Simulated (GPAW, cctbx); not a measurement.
# Convergence of structure factors with the cutoff: NbIr₃

NbIr₃, cubic, space group Pm3̄m (No. 221), with a = 3.917 Å. Three structure factors of the conventional cell, by PBE in GPAW, with cutoffs from 250 eV to 750 eV on a 6 × 6 × 6 mesh. The cell and the atoms were relaxed with PBE first.

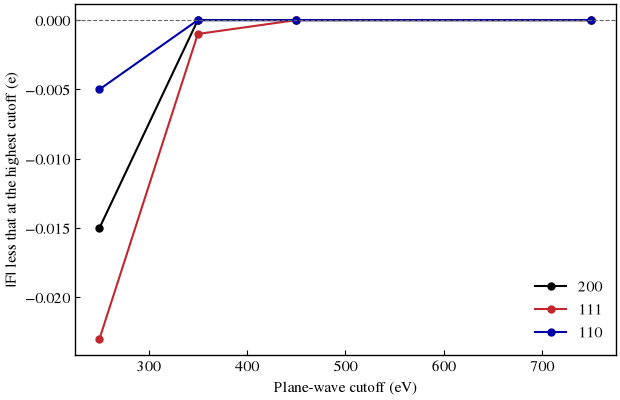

At 250 eV the worst of the three is off by 0.023 e from the last run. From 350 eV on, all three stay within 0.005 e of it. Bonding changes these structure factors by 0.46, 0.45 and 0.29 e, so even the coarsest run gives the change well.

Unless a measurement is named, the values are calculated.

Wall times of the underlying runs (NbIr3), on shared hosts:

| program | run | level | atoms | k-mesh | cutoff | hardware | runs | wall time |
| --- | --- | --- | --- | --- | --- | --- | --- | --- |
| GPAW | SCF and density | PBE | 4 | 6×6×6 | 450 eV | 4 MPI ranks of Arm Neoverse N1 | 1 | 18 s |
| cctbx | structure factors | – | – | – | – | 1 thread of Arm Neoverse N1 | 3 | 0.4 to 0.43 s each |
| GPAW | SCF and density | PBE | 4 | 6×6×6 | 250 eV | 4 MPI ranks of Arm Neoverse N1 | 1 | 11 s |
| GPAW | SCF and density | PBE | 4 | 6×6×6 | 350 eV | 4 MPI ranks of Arm Neoverse N1 | 1 | 16 s |
| GPAW | SCF and density | PBE | 4 | 6×6×6 | 750 eV | 4 MPI ranks of Arm Neoverse N1 | 1 | 29 s |

Each time is that of one step. Some steps read the files of earlier runs, which need not all be listed here.
